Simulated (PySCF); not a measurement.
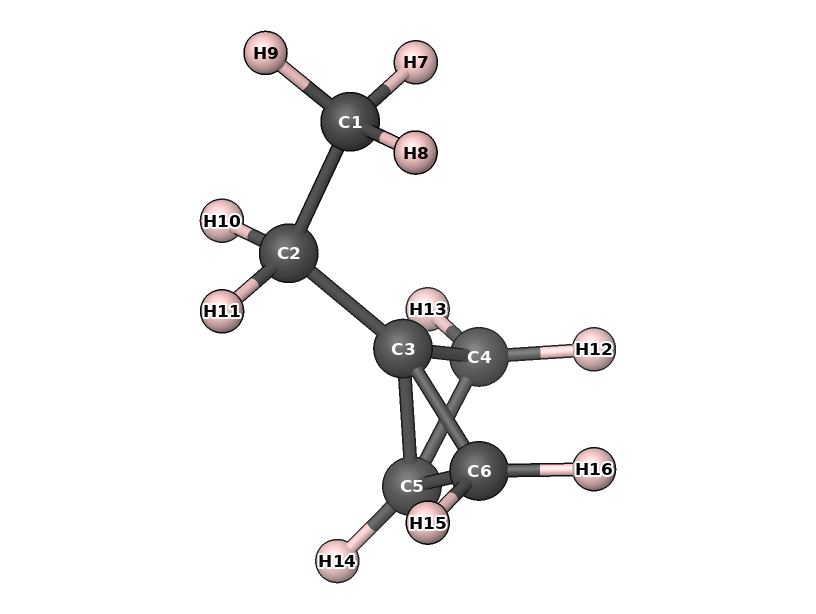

Atoms carry their numbers in the input. The computed structure is the end point of a GFN2-xTB optimisation. No frequency run is at hand to confirm it as a minimum.

Question: What is the geometry at C1?

Answer: C1 has 4 neighbours (C2 at 1.53, H7 at 1.09, H8 at 1.09, H9 at 1.09 Å); the arrangement is tetrahedral.

Question: How are the neighbours of atom 2 arranged?

Answer: C2 has 4 neighbours (C1 at 1.53, C3 at 1.49, H10 at 1.09, H11 at 1.09 Å); the arrangement is tetrahedral.

Question: What is the dihedral angle C1–C2–C3–C5?

Answer: 180° in size, that is anti.

The TDDFT CAM-B3LYP/def2-SVPD run behind this (16 atoms in its input) took 48 s of wall time on one thread (processor not recorded).
